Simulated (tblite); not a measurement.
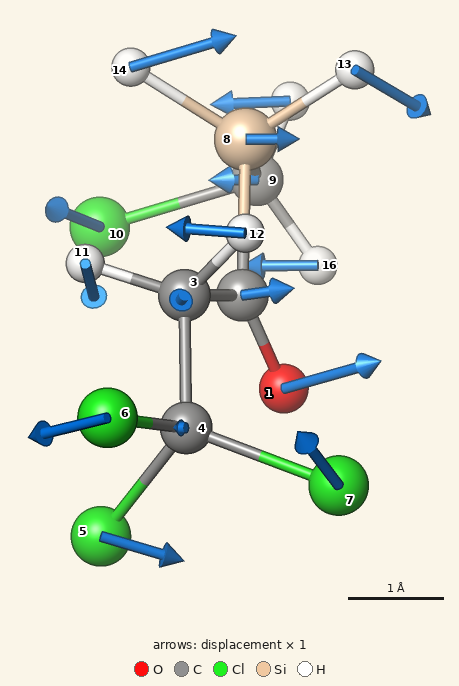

This is a relaxation of C4H6Cl4OSi. The starting structure is drawn; blue arrows show the displacements, at their true length. The two geometries are superimposed by the best rigid fit.

Style: ball-and-stick. Shown from a free direction.

These are results of GFN2-xTB geometry optimisation, gas phase (tblite), not measurements. 

Describe the change and its energy.

Answer. Over 157 geometry steps the energy falls by 27.6 kJ/mol. The largest move after the best rigid fit is that of the O atom, 1.33 Å. Largest moves by element: O 1.33 Å, H 1.27 Å, Cl 1.26 Å, C 0.62 Å, Si 0.59 Å. Some distances before and after: C–Si 1.862 → 1.933 Å, C–H 1.122 → 1.093 Å, C–Si 1.887 → 1.916 Å, C–C 1.501 → 1.520 Å. Among the angles between lasting bonds that change: Si–C–H 107.1° → 113.2°, Cl–C–H 112.3° → 106.5°, Si–C–Cl 103.9° → 109.3°. Among other motions, groups turn about C–Si by about 75°.

Time and hardware: the GFN2-xTB geometry optimisation behind this (16 atoms in its input) took 4.1 s (wall time) on one thread of Intel Xeon at 2.7 GHz, with a peak memory of 0.18 GiB. The host was shared, so the time is rough.
